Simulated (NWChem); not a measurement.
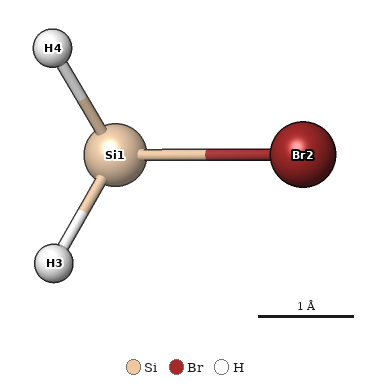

Fig. 1: The structure as given in the input (ball-and-stick view, seen at a tilt; atoms are numbered from 1 in the order of the input). Bond lengths as drawn: Br–Si 2.43 Å and H–Si 1.50 Å.

SiH₂Br (charge −1): polarizability calculation

SiH₂Br, charge −1, SMILES [SiH2-]Br, computed with B97-3/DGauss-DZVP, RKS (NWChem 7.3.0).

The geometry comes from this level: GFN2-xTB.

**Input file**
```
start mol
title "BrH2Si"
memory total 2200 mb
charge -1

geometry units atomic noautosym nocenter noautoz
  Si  -0.36275183  -0.64819496  -1.17051526
  Br   3.18930968  -0.51279608   1.72167278
  H   -2.28637964  -1.00153595   0.87190074
  H   -0.54017821   2.16252699  -1.42307716
end

basis spherical
  Si library "dzvp (dft orbital)"
  Br library "dzvp (dft orbital)"
  H library "dzvp (dft orbital)"
end

dft
  xc becke97-3
  grid fine
  iterations 150
  noprint "final vectors analysis"
end

property
  response 1 0.0856
end

task dft property
```

Run on 1 thread of AMD EPYC (Zen 5), 16 GiB of memory available, shared host.

Command:
```bash
nwchem mol.nw > mol.out
```

**Log**
```
Northwest Computational Chemistry Package (NWChem) 7.3.0
             --------------------------------------------------------

           Job information
           ---------------

    nwchem branch   = 7.3.0
    use scalapack   = T
    input           = mol.nw
    prefix          = mol.
    data base       = ./mol.db
    status          = startup
    nproc           =        1

           Memory information
           ------------------

    heap     =     72089594 doubles =      550.0 Mbytes
    stack    =     72089599 doubles =      550.0 Mbytes
    global   =    144179200 doubles =     1100.0 Mbytes (distinct from heap & stack)
    total    =    288358393 doubles =     2200.0 Mbytes
    verify   = yes
    hardfail = no

           Directory information
           ---------------------

  0 permanent = .
  0 scratch   = .

                                NWChem Input Module
                                -------------------

                                      BrH2Si
                                      ------

                             Geometry "geometry" -> ""
                             -------------------------

 Output coordinates in a.u. (scale by  1.000000000 to convert to a.u.)

  No.       Tag          Charge          X              Y              Z
 ---- ---------------- ---------- -------------- -------------- --------------
    1 Si                  14.0000    -0.36275183    -0.64819496    -1.17051526
    2 Br                  35.0000     3.18930968    -0.51279608     1.72167278
    3 H                    1.0000    -2.28637964    -1.00153595     0.87190074
    4 H                    1.0000    -0.54017821     2.16252699    -1.42307716

      Atomic Mass
      -----------

      Si                27.976930
      Br                79.916500
      H                  1.007825

 Effective nuclear repulsion energy (a.u.)     129.6442433513

            Nuclear Dipole moment (a.u.)
            ----------------------------
        X                 Y               Z
 ---------------- ---------------- ----------------
   103.7207553300   -25.8616012000    43.3201572400

            XYZ format geometry
            -------------------
     4
 geometry
 Si                   -0.19196002    -0.34301003    -0.61941005
 Br                    1.68771012    -0.27136002     0.91107007
 H                    -1.20990009    -0.52999004     0.46139003
 H                    -0.28585002     1.14436008    -0.75306006

 ==============================================================================
                                internuclear distances
 ------------------------------------------------------------------------------
       center one      |      center two      | atomic units |       a.u.
 ------------------------------------------------------------------------------
    2 Br               |   1 Si               |     4.58260  |     4.58260
    3 H                |   1 Si               |     2.82784  |     2.82784
    4 H                |   1 Si               |     2.82762  |     2.82762
 ------------------------------------------------------------------------------
                         number of included internuclear distances:          3
 ==============================================================================

 ==============================================================================
                                 internuclear angles
 ------------------------------------------------------------------------------
        center 1       |       center 2       |       center 3       |  degrees
 ------------------------------------------------------------------------------
    2 Br               |   1 Si               |   3 H                |    94.31
    2 Br               |   1 Si               |   4 H                |    94.34
    3 H                |   1 Si               |   4 H                |    98.40
 ------------------------------------------------------------------------------
                            number of included internuclear angles:          3
 ==============================================================================

                      Basis "ao basis" -> "" (spherical)
                      -----
  [basis functions not shown]

 Summary of "ao basis" -> "" (spherical)
 ------------------------------------------------------------------------------
       Tag                 Description            Shells   Functions and Types
 ---------------- ------------------------------  ------  ---------------------
 Si                    dzvp (dft orbital)            8       18   4s3p1d
 Br                    dzvp (dft orbital)           11       27   5s4p2d
 H                     dzvp (dft orbital)            2        2   2s

                              NWChem Property Module
                              ----------------------

                                      BrH2Si

                                 NWChem DFT Module
                                 -----------------

                                      BrH2Si

 Summary of "ao basis" -> "ao basis" (spherical)
 ------------------------------------------------------------------------------
       Tag                 Description            Shells   Functions and Types
 ---------------- ------------------------------  ------  ---------------------
 Si                    dzvp (dft orbital)            8       18   4s3p1d
 Br                    dzvp (dft orbital)           11       27   5s4p2d
 H                     dzvp (dft orbital)            2        2   2s

  Caching 1-el integrals

            General Information
            -------------------
          SCF calculation type: DFT
          Wavefunction type:  closed shell.
          No. of atoms     :     4
          No. of electrons :    52
           Alpha electrons :    26
            Beta electrons :    26
          Charge           :    -1
          Spin multiplicity:     1
          Use of symmetry is: off; symmetry adaption is: off
          Maximum number of iterations: 150
          AO basis - number of functions:    49
                     number of shells:    23
          Convergence on energy requested:  1.00D-06
          Convergence on density requested:  1.00D-05
          Convergence on gradient requested:  5.00D-04

              XC Information
              --------------
                   Becke 97-3 Method XC Functional
                     Hartree-Fock (Exact) Exchange  0.269
                 Becke 1997-3  Exchange Functional  1.000
                Becke 1997-3 Correlation Potential  1.000

             Grid Information
             ----------------
          Grid used for XC integration:  fine
          Radial quadrature: Mura-Knowles
          Angular quadrature: Lebedev.
          Tag              B.-S. Rad. Rad. Pts. Rad. Cut. Ang. Pts.
          ---              ---------- --------- --------- ---------
          Si                  1.10      123          10.0       770
          Br                  1.15      140          10.0       974
          H                   0.35       60          10.0       590
          Grid pruning is: on
          Number of quadrature shells:   383
          Spatial weights used:  Erf1

          Convergence Information
          -----------------------
          Convergence aids based upon iterative change in
          total energy or number of iterations.
          Levelshifting, if invoked, occurs when the
          HOMO/LUMO gap drops below (HL_TOL):  1.00D-02
          DIIS, if invoked, will attempt to extrapolate
          using up to (NFOCK): 10 stored Fock matrices.

                    Damping( 0%)  Levelshifting(0.5)       DIIS
                  --------------- ------------------- ---------------
          dE  on:    start            ASAP                start
          dE off:    2 iters        150 iters           150 iters

      Screening Tolerance Information
      -------------------------------
          Density screening/tol_rho:  1.00D-10
          AO Gaussian exp screening on grid/accAOfunc:  14
          CD Gaussian exp screening on grid/accCDfunc:  20
          XC Gaussian exp screening on grid/accXCfunc:  20
          Schwarz screening/accCoul:  1.00D-08

      Superposition of Atomic Density Guess
      -------------------------------------

 Sum of atomic energies:       -2861.63214081

 Renormalizing density from      51.00 to     52

      Non-variational initial energy
      ------------------------------

 Total energy =   -2895.484044
 1-e energy   =   -4322.267800
 2-e energy   =    1297.139513
 HOMO         =       0.074198
 LUMO         =       0.258506

   Time after variat. SCF:      0.2
   Time prior to 1st pass:      0.2

 Grid_pts file          = ./mol.gridpts.0
 Record size in doubles =  12289        No. of grid_pts per rec  =   3070
 Max. records in memory =    135        Max. recs in file   = *********

           Memory utilization after 1st SCF pass:
           Heap Space remaining (MW):       36.87            36869610
          Stack Space remaining (MW):       72.09            72089180

   convergence    iter        energy       DeltaE   RMS-Dens  Diis-err    time
 ---------------- ----- ----------------- --------- --------- ---------  ------
 d= 0,ls=0.0,diis     1  -2863.8460705795 -2.99D+03  5.96D-02  2.22D+00     0.7
 d= 0,ls=0.0,diis     2  -2863.9396477492 -9.36D-02  3.19D-02  8.97D-01     1.1
 d= 0,ls=0.0,diis     3  -2864.1000475474 -1.60D-01  4.48D-03  1.95D-02     1.5
 d= 0,ls=0.0,diis     4  -2864.1040654018 -4.02D-03  9.37D-04  6.04D-04     2.0
 d= 0,ls=0.0,diis     5  -2864.1041916575 -1.26D-04  2.08D-04  7.00D-05     2.4
  Resetting Diis
 d= 0,ls=0.0,diis     6  -2864.1042051012 -1.34D-05  3.81D-05  2.44D-06     2.8
 d= 0,ls=0.0,diis     7  -2864.1042055707 -4.69D-07  8.31D-06  3.86D-08     3.2

         Total DFT energy =    -2864.104205570654
      One electron energy =    -4252.518126922936
           Coulomb energy =     1371.466960928805
    Exchange-Corr. energy =     -112.697282927845
 Nuclear repulsion energy =      129.644243351321

 Numeric. integr. density =       51.999999283074

     Total iterative time =      3.0s

 center of mass
 --------------
 x =   2.20073818 y =  -0.52721119 z =   0.94884927

 moments of inertia (a.u.)
 ------------------
         187.014948142381          -4.530593052475        -219.953429479052
          -4.530593052475         468.884130984942          -1.670825911845
        -219.953429479052          -1.670825911845         297.757490946068

     Multipole analysis of the density
     ---------------------------------

     L   x y z        total         alpha         beta         nuclear
     -   - - -        -----         -----         ----         -------
     0   0 0 0     -1.000000    -26.000000    -26.000000     51.000000

     1   1 0 0     -1.263072    -52.491914    -52.491914    103.720755
     1   0 1 0      0.742801     13.302201     13.302201    -25.861601
     1   0 0 1      0.062412    -21.628873    -21.628873     43.320157

     2   2 0 0    -33.520307   -198.445622   -198.445622    363.370937
     2   1 1 0      0.742974     26.785325     26.785325    -52.827676
     2   1 0 1     -2.482192    -99.692535    -99.692535    196.902879
     2   0 2 0    -30.482356    -25.623870    -25.623870     20.765385
     2   0 1 1     -1.595363     11.316779     11.316779    -24.228920
     2   0 0 2    -33.005991    -79.359168    -79.359168    125.712344

 *** CALLING NEW AORESP DRIVER FOR CLOSED AND OPEN SHELLS ***
 Entering AOResponse driver routine

          ****************
          *** RESPONSE ***
          ****************

          -----------------------------------------------
          Solving response equations for perturbing field
          -----------------------------------------------

 number of frequencies:     1
 frequency in a.u.:  0.8560000E-01
 Perturbing field: electric
 Using El. Dipole Length Gauge

 Setting up CPKS with frequency omega =      0.08560000 a.u.

                            NWChem Dynamic CPHF Module
                            --------------------------

    scftype = RHF
    nclosed =   26
      nopen =    0
  variables =     1196
  num. vecs =        3
  tolerance =   1.0D-04
  max. iter =   50

 SCF residual:    1.8642931840361725E-004

Iterative solution of linear equations
  No. of variables     1196
  No. of equations        3
  Maximum subspace       30
       Convergence  1.0D-04
        Start time      3.7

 ga_lkain filestub:cphf_sol
 ga_lkain filesoln:./mol.cphf_sol

   iter   nsub   residual    time
   ----  ------  --------  ---------
     1      3    2.66D+00       5.8
     2      6    1.42D+00       8.0
     3      9    3.58D-01      10.1
     4     12    1.11D-01      12.3
     5     15    1.29D-02      14.4
     6     18    4.16D-03      16.6
     7     21    2.94D-04      18.7
     8     24    3.48D-05      20.9

 Electric Dipole Response Matrix (nonzero elements):

              1        2        3
    1   64.9926   3.5351  20.4804
    2    3.5351  40.9337  -2.2288
    3   20.4804  -2.2288  57.0308

 ------------------------------------------
 average:        54.31901 + I       0.00000

 DFT Linear Response polarizability / au
 Frequency  =       0.0856000 / au
 Wavelength =     532.2821612 / nm
              X              Y              Z
 -----------------------------------------------
 X      64.9925858      3.5350986     20.4804364
 Y       3.5350929     40.9336554     -2.2287668
 Z      20.4804279     -2.2287625     57.0308030
 -----------------------------------------------
 Eigenvalues =      81.9177043     44.5034154     36.5359244
 Isotropic   =      54.3190147
 Anisotropic =      41.9691308
 -----------------------------------------------

 Magnetic Dipole Response Matrix (nonzero elements):
 Optical rotation tensor Beta

              1        2        3
    1  -27.9592 -75.5685  60.8872
    2   20.1898  -8.5087  17.2025
    3  -51.8966 -61.3273  36.4758

 ------------------------------------------
 average:         0.00261 + I       0.00000

 Principal components and PAS (Real part)
               -116.35733
                 83.70406
                 32.66111
 ------------------------
 average:         0.00261

              1        2        3
    1    0.7369  -0.6305  -0.2440
    2    0.5734   0.3917   0.7196
    3   -0.3581  -0.6702   0.6501
 Exiting AOResponse driver routine

 Task  times  cpu:       20.9s     wall:       20.9s
 Total times  cpu:       20.9s     wall:       20.9s
```

**Results in brief**

```csv
quantity,value
outcome,converged
total energy,−2864.104206 hartree
basis functions,49
wall time,22 s
peak memory,0.12 GiB
```
